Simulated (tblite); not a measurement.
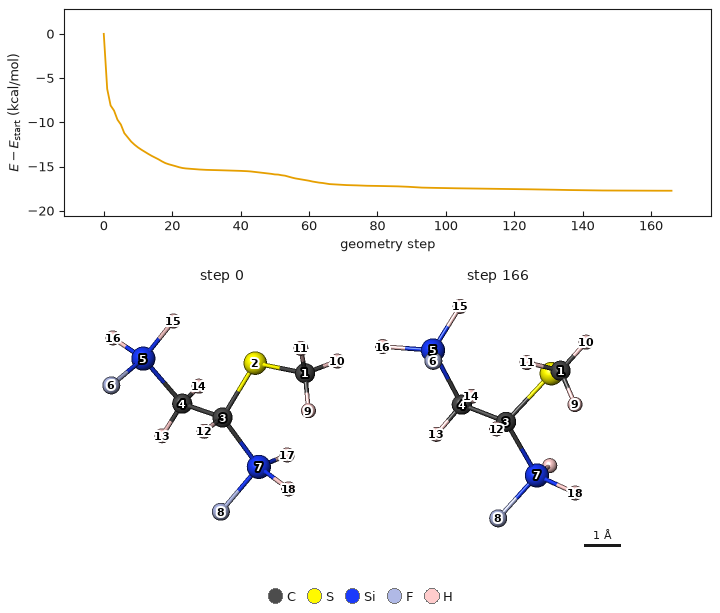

First and last geometry of a relaxation of C₃H₁₀F₂SSi₂, with the history of the run. The picture is a ball-and-stick view, seen at a tilt.

Theory: GFN2-xTB geometry optimisation, gas phase (tblite 0.8.0). 

Question: Read the history and describe the run.

Answer: It converged. The atom that moves furthest after the best rigid fit is F6 (1.52 Å). Largest moves by element: F 1.52 Å, H 1.46 Å, S 0.78 Å, C 0.61 Å, Si 0.45 Å. Near-neighbour distances that change, for instance: S2–Si5 3.168 → 3.370 Å, Si7–F8 1.702 → 1.615 Å, Si5–F6 1.681 → 1.618 Å, C3–Si7 1.838 → 1.900 Å. Among the angles between lasting bonds that change: C1–S2–C3 112.1° → 100.0°, S2–C3–Si7 114.9° → 106.4°, F6–Si5–H16 112.4° → 104.5°. Among other motions, groups turn about C1–S2 by about 65°, S2–C3 by about 55°, C4–Si5 by about 25°. Over 166 geometry steps the energy falls by 17.7 kcal/mol.

```
step  E − E(0), kcal/mol
   0                0.00
   1               -6.22
   2               -8.10
   3               -8.67
   4               -9.70
   5              -10.25
   6              -11.22
   7              -11.71
   8              -12.17
   9              -12.53
  10              -12.84
  18              -14.61
  26              -15.28
  35              -15.43
  43              -15.56
  51              -15.91
  59              -16.53
  67              -17.01
  76              -17.16
  84              -17.22
  92              -17.36
 100              -17.44
 109              -17.48
 117              -17.52
 125              -17.58
 133              -17.63
 141              -17.68
 150              -17.72
 158              -17.73
 166              -17.74
```

The GFN2-xTB geometry optimisation behind this (18 atoms in its input) needed 2.6 s of wall time on one thread of Arm Neoverse N1, with a peak memory of 0.18 GiB. The host was shared with other jobs.
